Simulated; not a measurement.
# Offsets and T(E) for GeI2/MgI2, part 3 of 4

Wanted: offsets, T(E) and decay with thickness for GeI2/MgI2. The lead is GeI2 1T layers and the layer set into it MgI2 1T layers, on a common net of side 4.25 Å (+0.0 % and +2.2 % against typed lattice constants near PBE's). Layer spacings come from each crystal relaxed along the normal on that net, and the joins take the mean spacing. The first steps treat the bulk crystals alone.

PBE+D3(BJ) DFT, plane waves, PAW files (the session's first sound run).

So far. Step 3 (The bulk crystal and its band edges, strain 0.0216 …): The searched edges give 3.26 eV, under the 3.29 eV of the mesh, which misses an edge. Step 5 (Band edges, strain 0, crystal GeI2 1T layers): The searched edges give 1.89 eV, under the 1.92 eV of the mesh, which misses an edge.

## Step 6: Transmission through the layer, stack GeI2 12 / MgI2 3, barrier thickness 6.64 Å

This step: PBE DFT, plane waves, PAW files; ballistic transmission by layer matching, the first crystal as both leads.

System of this step: GeI2 (12) / MgI2 (3). The cell holds 15 atoms: 10 I, 4 Ge and 1 Mg. Cell: a = 4.250 Å, b = 4.250 Å, c = 33.904 Å, α = 90.0°, β = 90.0°, γ = 120.0°. Regions: 0: GeI2, 12 atoms (8 I and 4 Ge); 1: MgI2, 3 atoms (2 I and 1 Mg). The structure's axis is c.

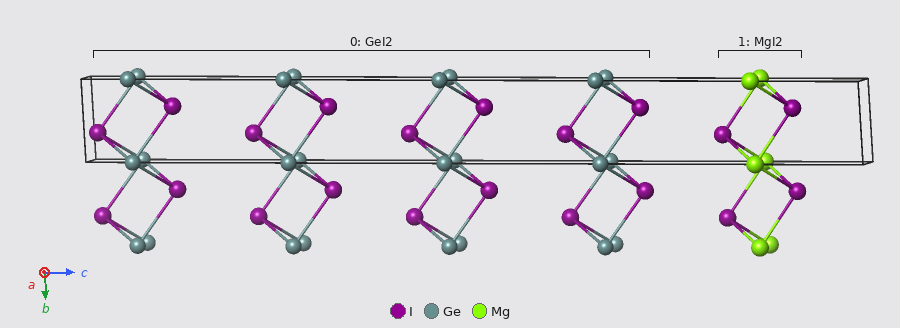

The cell of this step (iodine purple, germanium teal, magnesium green). 1×2×1 cells are drawn. Some periodic images of atoms are drawn too.

The layer is set into the first crystal, whose middle serves as both leads. T(E) is solved over a window about the lead's gap, at the wavevectors (0, 0) and (0, 0.1693).

Contents of input.yaml:

```yaml
crystal:
  lattice:
    - [4.25, 0.0, 0.0]
    - [-2.125, 3.6806079661, 0.0]
    - [0.0, 0.0, 33.9042283477]
  atoms:
    - { symbol: I, position: [0.3333333333, 0.6666666667, 0.0] }
    - { symbol: Ge, position: [0.0, 0.0, 0.0512772475] }
    - { symbol: I, position: [0.6666666667, 0.3333333333, 0.1025544951] }
    - { symbol: I, position: [0.3333333333, 0.6666666667, 0.200598008] }
    - { symbol: Ge, position: [0.0, 0.0, 0.2518752555] }
    - { symbol: I, position: [0.6666666667, 0.3333333333, 0.303152503] }
    - { symbol: I, position: [0.3333333333, 0.6666666667, 0.4011960159] }
    - { symbol: Ge, position: [0.0, 0.0, 0.4524732635] }
    - { symbol: I, position: [0.6666666667, 0.3333333333, 0.503750511] }
    - { symbol: I, position: [0.3333333333, 0.6666666667, 0.6017940239] }
    - { symbol: Ge, position: [0.0, 0.0, 0.6530712714] }
    - { symbol: I, position: [0.6666666667, 0.3333333333, 0.704348519] }
    - { symbol: I, position: [0.3333333333, 0.6666666667, 0.8040245993] }
    - { symbol: Mg, position: [0.0, 0.0, 0.8521742595] }
    - { symbol: I, position: [0.6666666667, 0.3333333333, 0.9003239197] }
kpoints:
  mp_grid: { grid: [8, 8, 1] }
scf:
  occupations: { method: fixed }
  max_iter: 120
hamiltonian:
  xc: pbe
output:
  eigenvalues: true
  transmission:
    leads: [[4, 7]]
    kpoints: [[0.0, 0.0], [0.0, 0.1693]]
    e_range: [-1.5, 3.9]
    de: 0.07
  write_potential: true
  write_density: true
  volumetric_format: npy
```

Command:

```sh
$ dft run input.yaml --threads 4 --pin off --max-ram 10240MiB --backend cpu --events-out ev --progress --plain --runs-dir out
```

Numbers of over 12 decimals in the logs are rounded to 6 here.

The log of the run:

```text
[...]
Crystal: 15 atoms, lattice volume = 530.350 Å³
Basis set: ecut = 420 eV, 10307 PW (Γ)
Bands: 142, of which v1, the nominal top of the filled ones, is band 118 counted from 1 (117 counted from 0)
Symmetry: 12 space group operations
[...]
k-points: 10 of 64
[...]
SCF iter   1: F=—  HF=-94239.970386 eV  |F-HF|=—  |Δ(HF+E_count)|=         —  Δρ=8.92e-4  dr2=1.47e-2  ethr=1.77e-3  ⟨swp⟩=5.0  Hψ=4423  notcnv=0  defer=207
[...]
SCF iter   9: F=-94239.963195 eV  HF=-94239.963195 eV  |F-HF|=1.61e-8  |Δ(HF+E_count)|=   1.09e-7  Δρ=1.97e-6  dr2=2.95e-8  ethr=4.24e-11  ⟨swp⟩=15.6  Hψ=7730  notcnv=0
SCF 1 converged in 9 iterations: F = -94239.963195 eV  dr2 = 2.95e-8
[...]
transmission: 9 of 88 steps passed
transmission: 25 of 88 steps passed
[...]
transmission: 88 of 88 steps passed
SCF converged after 9 iterations
Free energy (F): -94239.963195 eV
[...]
Internal energy: -94239.963195 eV  (E = F + TS)
E sigma→0 (E₀):  -94239.963195 eV
Fermi energy:    5.649135 eV
[...]
--- Band table (eV; the first three rows and the last of 10) ---
  k-point 0: bands = [... 114 lower, 4.8530, 5.3274, 5.4086, 5.6232, 7.5936, 7.6734, 7.7328, 7.8233, ... 20 higher]
  k-point 1: bands = [... 114 lower, 5.4568, 5.5213, 5.5996, 5.6491, 7.9365, 8.0230, 8.1017, 8.2143, ... 20 higher]
  k-point 2: bands = [... 114 lower, 5.1026, 5.2291, 5.4154, 5.5204, 8.1068, 8.2655, 8.4663, 8.6153, ... 20 higher]
  k-point 9: bands = [... 114 lower, 5.0288, 5.1835, 5.3268, 5.4532, 8.7227, 8.7879, 8.9503, 9.0712, ... 20 higher]
--- Transmission ---
  basis      : 139 plane waves across, 44 finite elements along
  points     : 2, as listed
  energies   : 78 from -1.500000 to 3.890000 eV about the Fermi level, 0.070000 eV apart; the leads are filled to 0.972253 eV, and channels, transmission and decay are at 0.950000 eV
  crystal 0  : I2Ge1, at the sites [4, 7], period 6.8011 Å, over 27.20 Å; its Hamiltonian steps by up to 9.3 meV
    offset         : up to 0.0000 Å between an atom of the period and one for which it stands
    channels       : 0.000000e0 a spin
    conductance    : none, the energies end too early or step too widely for 300 K: set another output.transmission.e_range or a lower de, or, where they end at an eighth of basis.ecutwfc, a higher one
    slowest decay  : 0.3120 /Å at (0.0000, 0.0000)
  junction   : crystal 0 to crystal 0, 11.94 to 39.04 Å
    transmission   : 0.000000e0 a spin
[...]
```

Wall time 29 s (4 threads of Arm Neoverse V1, shared host); peak memory 1.8 GiB; 1.9 min of CPU time.

This step gave:

```
free energy                                     : -94239.9632 eV
Fermi energy                                    : 5.649 eV
gap on the k-mesh                               : 1.945 eV
potential step in the lower lead                : 9.3 meV
slowest decay in the lead, at its filling level : 0.312 Å⁻¹
```

One spin. The transmission, mean over the listed wavevectors by energy, zero at the highest filled level on the SCF mesh:

```csv
energy (eV),"transmission, mean over the listed wavevectors"
-1.5000,0.855
-1.4300,0.901
-1.2200,1.03
-1.0100,1.31
-0.9400,1.35
-0.7300,0.489
-0.5200,0.473
-0.2400,0.328
-0.0300,0.0958
0.2500,0
0.5300,0
0.7400,0
1.0200,0
1.2300,0
1.5100,0
1.7200,0
2.0000,0.124
2.2800,0
2.4900,0.0437
2.7700,0
2.9800,1.5e-4
3.2600,0.0157
3.4700,0
3.7500,0
```

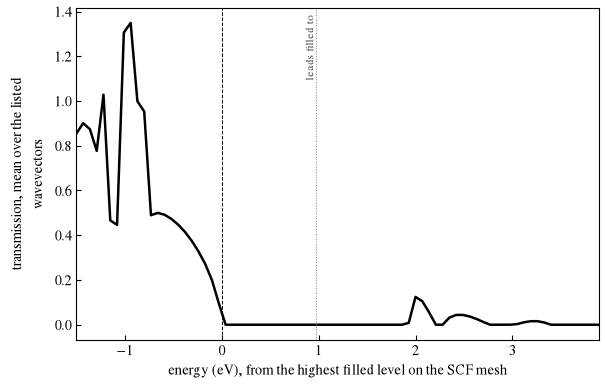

Transmission, mean over the listed wavevectors, plotted against energy.

Lower lead, k parallel (0, 0); values up to 1.5 1/Å, a degenerate pair printed once or twice; energies at which all values exceed this have no row. Table of Im kz of the slowest decaying states by energy, zero at the highest filled level on the SCF mesh:

```csv
energy (eV),decay 1 (Å⁻¹),decay 2 (Å⁻¹),decay 3 (Å⁻¹),decay 4 (Å⁻¹)
-1.500,0.560,0.989,1.17,-
-1.010,0.0399,1.04,1.11,-
-0.520,0.421,1.05,1.05,-
-0.030,0.519,0.990,1.04,-
0.530,0.263,0.543,0.923,1.03
1.020,0.315,0.527,0.868,1.00
1.510,0.282,0.481,0.820,0.979
2.000,0.394,0.781,0.948,-
2.490,0.146,0.259,0.750,0.914
2.980,0.283,0.346,0.722,0.875
3.470,0.371,0.395,0.693,0.833
```

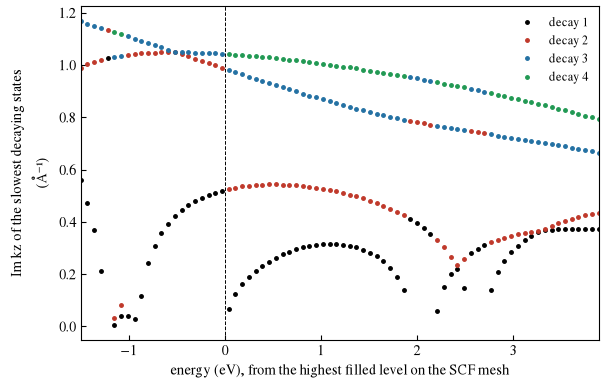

Im kz of the slowest decaying states, plotted against energy.

Lower lead, k parallel (0, 0.1693); values up to 1.5 1/Å, a degenerate pair printed once or twice; energies at which all values exceed this have no row. Im kz of the slowest decaying states against energy, zero at the highest filled level on the SCF mesh:

```csv
energy (eV),decay 1 (Å⁻¹),decay 2 (Å⁻¹),decay 3 (Å⁻¹),decay 4 (Å⁻¹)
-1.500,0.176,0.230,1.03,1.36
-1.010,0.290,0.990,1.31,1.34
-0.520,0.139,0.230,0.297,0.952
-0.030,0.221,0.427,0.913,1.20
0.530,0.268,0.303,0.481,0.867
1.020,0.322,0.323,0.489,0.825
1.510,0.304,0.341,0.470,0.780
2.000,0.205,0.354,0.421,0.733
2.490,0.314,0.314,0.687,0.892
2.980,0.111,0.194,0.639,0.827
3.470,0.126,0.315,0.358,0.590
```

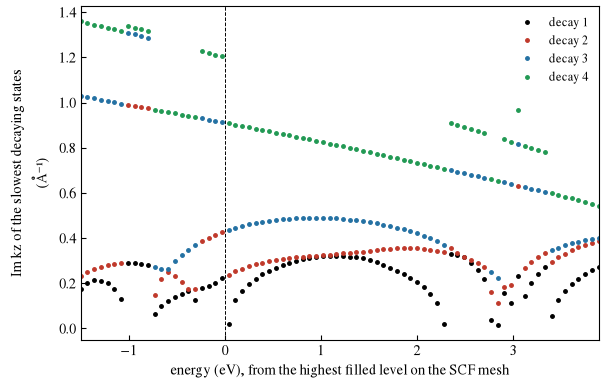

Im kz of the slowest decaying states, plotted against energy.

At the listed wavevectors the lead's channels close after -0.03 eV and open again at +1.93 eV (grid energies). At +2.13 eV, 0.2 eV over the upper of these grid energies, the mean transmission is 0.062, and at -0.23 eV it is 0.32. In the worse lead the potential repeats within 9.3 meV, which the program lets pass.

## Step 7: Transmission through the layer, stack GeI2 12 / MgI2 6, barrier thickness 13.34 Å

System of this step: GeI2 (12) / MgI2 (6). The cell holds 18 atoms: 12 I, 4 Ge and 2 Mg. Cell: a = 4.250 Å, b = 4.250 Å, c = 40.604 Å, α = 90.0°, β = 90.0°, γ = 120.0°. Regions: 0: GeI2, 12 atoms (8 I and 4 Ge); 1: MgI2, 6 atoms (4 I and 2 Mg). The structure's axis is c.

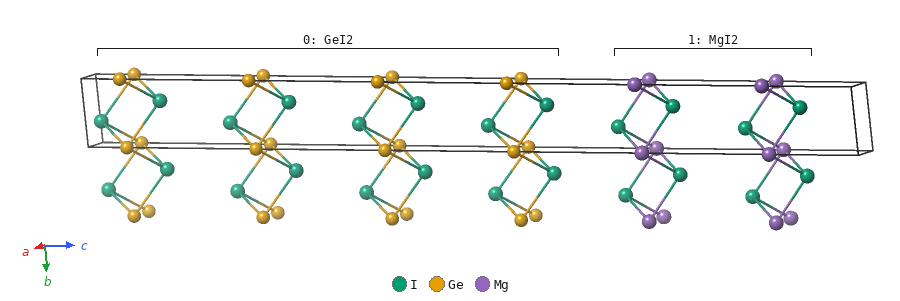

The cell of this step (iodine teal, germanium orange, magnesium purple). 1×2×1 cells are drawn. Some periodic images of atoms are drawn too.

A thicker layer on the same net, with the same lead.

Contents of input.yaml:

```yaml
crystal:
  lattice:
    - [4.25, 0.0, 0.0]
    - [-2.125, 3.6806079661, 0.0]
    - [0.0, 0.0, 40.6039740234]
  atoms:
    - { symbol: I, position: [0.3333333333, 0.6666666667, 0.0] }
    - { symbol: Ge, position: [0.0, 0.0, 0.0428163881] }
    - { symbol: I, position: [0.6666666667, 0.3333333333, 0.0856327762] }
    - { symbol: I, position: [0.3333333333, 0.6666666667, 0.1674988922] }
    - { symbol: Ge, position: [0.0, 0.0, 0.2103152803] }
    - { symbol: I, position: [0.6666666667, 0.3333333333, 0.2531316684] }
    - { symbol: I, position: [0.3333333333, 0.6666666667, 0.3349977844] }
    - { symbol: Ge, position: [0.0, 0.0, 0.3778141725] }
    - { symbol: I, position: [0.6666666667, 0.3333333333, 0.4206305606] }
    - { symbol: I, position: [0.3333333333, 0.6666666667, 0.5024966766] }
    - { symbol: Ge, position: [0.0, 0.0, 0.5453130647] }
    - { symbol: I, position: [0.6666666667, 0.3333333333, 0.5881294528] }
    - { symbol: I, position: [0.3333333333, 0.6666666667, 0.671358759] }
    - { symbol: Mg, position: [0.0, 0.0, 0.7115636186] }
    - { symbol: I, position: [0.6666666667, 0.3333333333, 0.7517684782] }
    - { symbol: I, position: [0.3333333333, 0.6666666667, 0.8363609746] }
    - { symbol: Mg, position: [0.0, 0.0, 0.8765658342] }
    - { symbol: I, position: [0.6666666667, 0.3333333333, 0.9167706938] }
kpoints:
  mp_grid: { grid: [8, 8, 1] }
scf:
  occupations: { method: fixed }
  max_iter: 120
hamiltonian:
  xc: pbe
output:
  eigenvalues: true
  dos: { projected: true, e_range: [-5, 7], de: 0.05 }
  transmission:
    leads: [[4, 7]]
    kpoints: [[0.0, 0.0], [0.0, 0.1693]]
    e_range: [-1.5, 3.9]
    de: 0.07
  write_potential: true
  write_density: true
  volumetric_format: npy
  elf: true
checkpoint:
  write: b6.run
  compress: false
  write_wavefunctions: false
```

The log of the run:

```text
[...]
Crystal: 18 atoms, lattice volume = 635.151 Å³
Basis set: ecut = 420 eV, 12369 PW (Γ)
Bands: 168, of which v1, the nominal top of the filled ones, is band 140 counted from 1 (139 counted from 0)
Symmetry: 12 space group operations
[...]
k-points: 10 of 64
[...]
SCF iter   1: F=—  HF=-111192.743472 eV  |F-HF|=—  |Δ(HF+E_count)|=         —  Δρ=8.38e-4  dr2=1.81e-2  ethr=1.77e-3  ⟨swp⟩=5.0  Hψ=5415  notcnv=0  defer=243
[...]
SCF iter   9: F=-111192.736640 eV  HF=-111192.736640 eV  |F-HF|=3.17e-9  |Δ(HF+E_count)|=   1.78e-7  Δρ=1.51e-6  dr2=2.05e-8  ethr=3.57e-11  ⟨swp⟩=16.1  Hψ=9133  notcnv=0
SCF 1 converged in 9 iterations: F = -111192.736640 eV  dr2 = 2.05e-8
[...]
transmission: 17 of 104 steps passed
transmission: 25 of 104 steps passed
[...]
transmission: 104 of 104 steps passed
SCF converged after 9 iterations
Free energy (F): -111192.736640 eV
[...]
Internal energy: -111192.736640 eV  (E = F + TS)
E sigma→0 (E₀):  -111192.736640 eV
Fermi energy:    5.591056 eV
[...]
--- Band table (eV; the first three rows and the last of 10) ---
  k-point 0: bands = [... 136 lower, 4.8605, 5.2502, 5.3762, 5.5520, 7.5369, 7.6022, 7.6795, 7.7585, ... 24 higher]
  k-point 1: bands = [... 136 lower, 5.4021, 5.4615, 5.5310, 5.5911, 7.8791, 7.9533, 8.0506, 8.1490, ... 24 higher]
  k-point 2: bands = [... 136 lower, 5.0382, 5.1800, 5.3441, 5.4633, 8.0445, 8.2085, 8.4011, 8.5562, ... 24 higher]
  k-point 9: bands = [... 136 lower, 4.9710, 5.1149, 5.2740, 5.3890, 8.6560, 8.7492, 8.8779, 8.9677, ... 24 higher]
--- Transmission ---
  basis      : 139 plane waves across, 52 finite elements along
  points     : 2, as listed
[...]
channels       : 0.000000e0 a spin
[...]
slowest decay  : 0.3122 /Å at (0.0000, 0.0000)
  junction   : crystal 0 to crystal 0, 11.94 to 45.74 Å
    transmission   : 0.000000e0 a spin
[...]
```

Elapsed: 42 s, on 4 threads; peak memory 2.4 GiB; 2.7 min of CPU time.

This step gave:

- free energy: -111192.7366 eV
- Fermi energy: 5.591 eV
- gap on the k-mesh: 1.946 eV

One spin. Transmission, mean over the listed wavevectors against energy, zero at the highest filled level on the SCF mesh:

```csv
energy (eV),"transmission, mean over the listed wavevectors"
-1.5000,0.710
-1.3600,0.924
-1.2200,0.869
-1.0100,0.931
-0.8700,1.31
-0.7300,0.489
-0.5200,0.427
-0.2400,0.116
-0.0300,0.0100
0.2500,0
0.5300,0
0.7400,0
1.0200,0
1.2300,0
1.5100,0
1.7200,0
2.0000,0.00874
2.2800,1.9e-6
2.4900,2.9e-4
2.7700,0
2.9800,9.4e-9
3.2600,4.5e-4
3.4700,0
3.7500,0
```

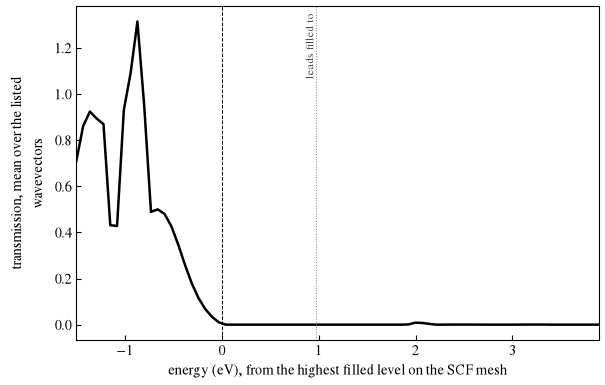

Transmission, mean over the listed wavevectors against energy.

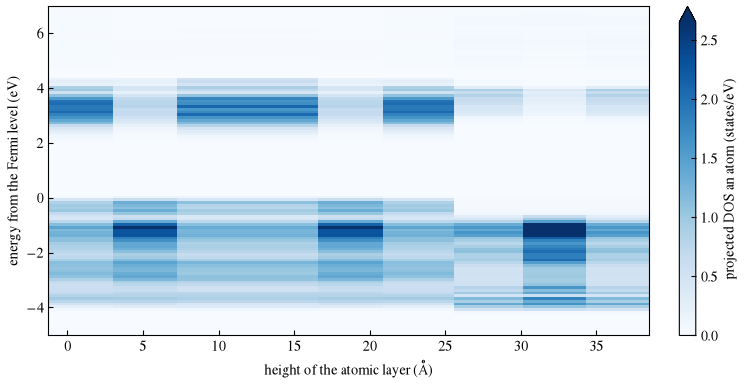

Projected DOS an atom over height of the atomic layer and energy from the Fermi level. Layers: I Ge I I Ge I I Ge I I Ge I I Mg I I Mg I; projections on atoms miss part of the total, and the computed bands can run out at the top of the range; a column is the mean of 2 neighbouring layers, the last of those left over.

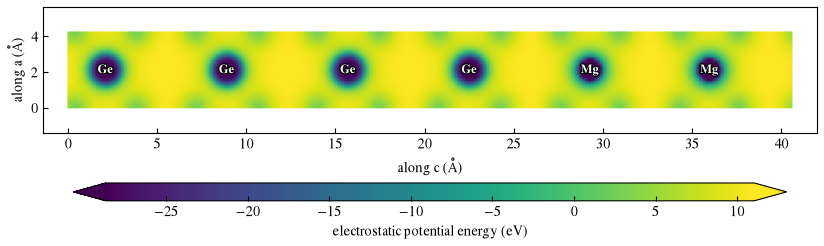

Electrostatic potential energy in the ca plane at fractional y = 0.000, with atoms of Ge and Mg within 0.2 Å of it. With pseudopotentials it is smooth inside the atoms' cores, unlike the true potential. The map starts off the cell's origin, so that atoms lie inside it.

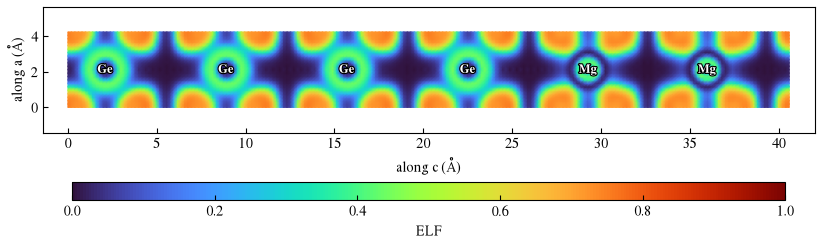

ELF in the ca plane at fractional y = 0.000, with atoms of Ge and Mg within 0.2 Å of it. It is the smooth field of the valence electrons, not physical close to the nuclei. The map starts off the cell's origin, so that atoms lie inside it.

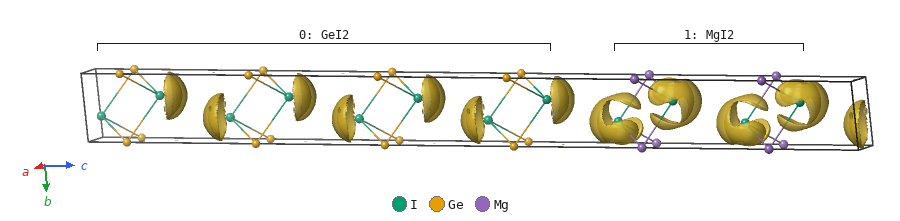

Surface of ELF = 0.75.

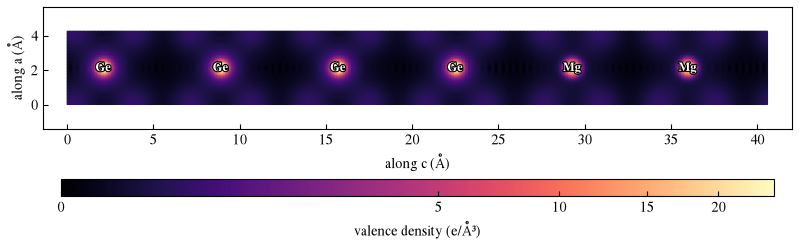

Valence density in the ca plane at fractional y = 0.000, with atoms of Ge and Mg within 0.2 Å of it. It is the smooth field of the valence electrons, not physical close to the nuclei. The map starts off the cell's origin, so that atoms lie inside it. The colour scale is stretched toward low values.

At the listed wavevectors the lead's channels close after -0.03 eV and open again at +1.93 eV (grid energies). At +2.13 eV, 0.2 eV over the upper of these grid energies, the mean transmission is 0.0041, and at -0.23 eV it is 0.11. In the worse lead the potential repeats within 9.3 meV, which the program lets pass.

## Step 8: Aligning the bands

This step: Band offsets by the line-up of averaged potentials, PBE DFT, plane waves, PAW files.

The middles of both crystals in the thickest stack are taken as bulk-like. The averaged potential there ties each bulk run's band edges to one scale.

Contents of align.yaml:

```yaml
offset:
  left: { bulk: { run: GeI2.run }, window: [7.386, 16.473], period: 6.8011 }
  right: { bulk: { run: MgI2.run }, window: [28.907, 35.607], period: 6.6997 }
  interface: { run: b6.run, axis: 3 }
```

Command:

```sh
$ dft align-bands align.yaml -- --threads 4 --pin off
```

The log of the run:

```text
valence offset -0.451 eV, conduction offset +0.916 eV (right less left)
  left: levels by pbe on the potential of pbe; from 7.39 to 16.47 Å its average varies by 0.0000 eV and climbs by -0.0000; the bulk's density to 0.00 %
  right: levels by pbe on the potential of pbe; from 28.91 to 35.61 Å its average varies by 0.0025 eV and climbs by -0.0002; the bulk's density to 0.00 %
  line-up -0.0953 eV
```

Elapsed: 0.09 s, on 4 threads.

Numbers from this step:

* valence-band offset: -0.4514 eV
* conduction-band offset: 0.9161 eV
* line-up of the mean potentials: -0.09530 eV
* climb of the potential across the left window: -3.58e-7 eV
* climb of the potential across the right window: -1.75e-4 eV

The valence offset is -0.45 eV. Inside the windows the averaged potential varies by 0.0025 eV at most, within the program's limit of 0.03 eV. By hand: the valence edge lies -0.029 eV from the mean potential in the first crystal and -0.385 eV in the second, and the means differ by -0.095 eV across the join, so the offset is (-0.385) − (-0.029) + (-0.095) = -0.451 eV.

## Step 9: The alignment as a diagram

This step: Band alignment, PBE DFT, plane waves, PAW files.

No new run: the edges on one scale.

The band alignment (eV, zero at the valence edge of the left side):

```csv
,conduction bottom,valence top
GeI2 (PBE),1.89,0.00
MgI2 (PBE),2.81,-0.45
```

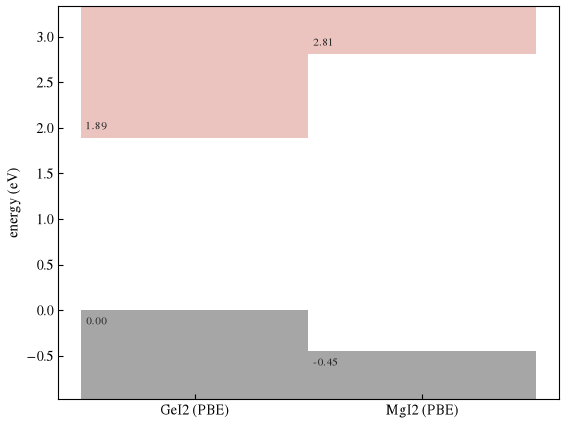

Band alignment. Shaded: valence and conduction bands.

(Part 3 of 4 ends here.)

[Logs are printed without paths, hosts, clocks, repeated set-up lines and the standing remarks that a program may print on its own settings, such as how far it seeks lower states.]

[Hosts, paths, dates, database ids (printed as entryN), source tags and the programs' standing remarks are cut or masked in the printed files.]
